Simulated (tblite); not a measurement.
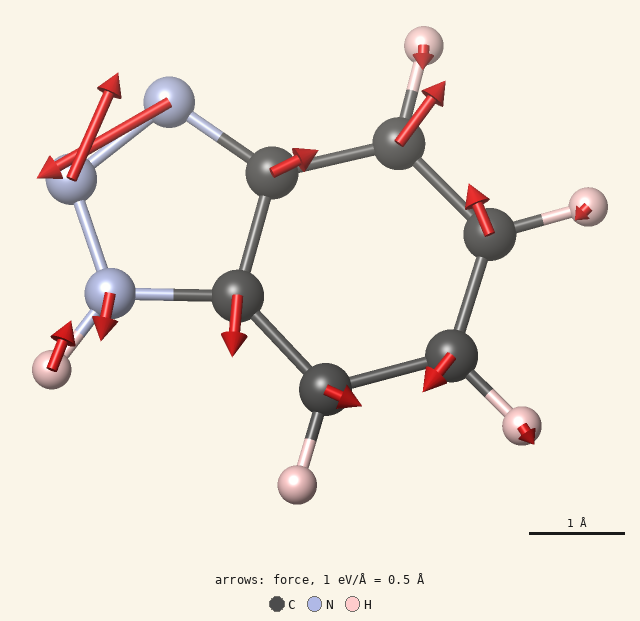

Starting geometry of C₆H₅N₃ with the computed forces as red arrows. Style: ball-and-stick. Shown at a tilt.

Level of theory: tblite, GFN2-xTB geometry optimisation, gas phase. 

Is this structure relaxed? If not, where do the atoms go?

It isn't relaxed: the largest force vector, on an N atom, is 3.28 eV/Å. The final displacements follow the starting forces only in part (cosine between the two patterns 0.64). An H atom moves most after the best rigid fit: 0.073 Å. Largest moves by element: H 0.073 Å, N 0.057 Å, C 0.051 Å. Some distances before and after: N–N 1.336 → 1.263 Å, C–C 1.387 → 1.418 Å, N–N 1.312 → 1.342 Å, H–N 1.037 → 1.007 Å. Among the angles between lasting bonds that change: C–C–H 123.1° → 118.5°, C–C–C 121.1° → 117.1°, N–N–H 124.8° → 120.9°. After 19 geometry steps the energy has fallen by 0.267 eV.
